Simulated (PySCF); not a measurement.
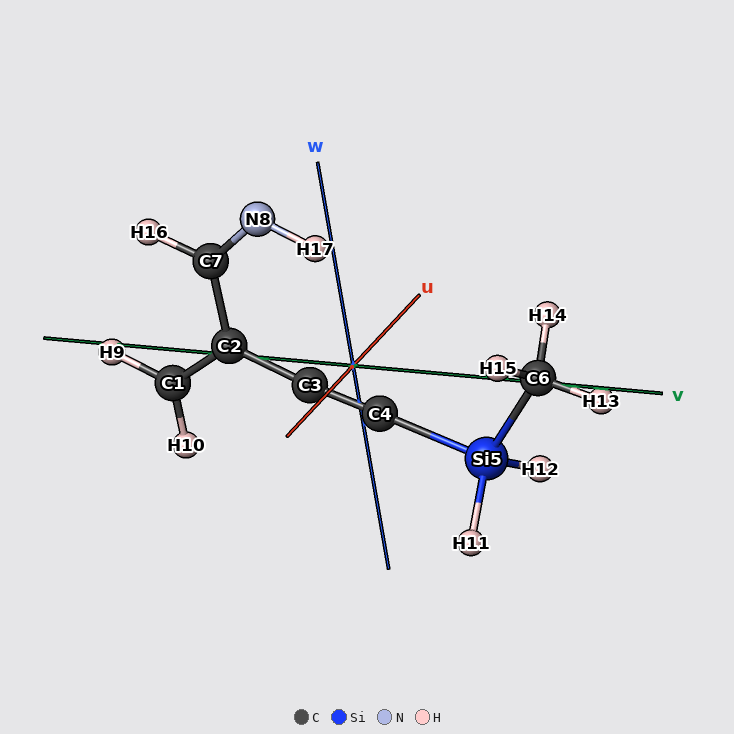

The lines u, v and w are the principal axes of the static dipole polarisability. The geometry was computed by an optimisation with GFN2-xTB. No frequency run is at hand to confirm it as a minimum. Method: CAM-B3LYP/def2-SVPD (PySCF 2.14.0).

> Along which axis is the molecule most polarisable, and along which least?

Most along v (close to the long direction C1···C6), least along u.

> Give the three principal values.

u 71.3, v 152.1, w 106.0 bohr³; mean 109.8, anisotropy 70.2 bohr³.

The geometry is semi-empirical. Around Si such bond lengths and angles can be off by a tenth of an ångström or more and by several degrees, and values that hang on the shape move with them.

Run time: the TDDFT CAM-B3LYP/def2-SVPD run behind this (17 atoms in its input) took 2.4 min (wall time) on one thread of Intel Xeon at 2.5 GHz, with a peak memory of 1 GiB. The host was shared with other jobs.
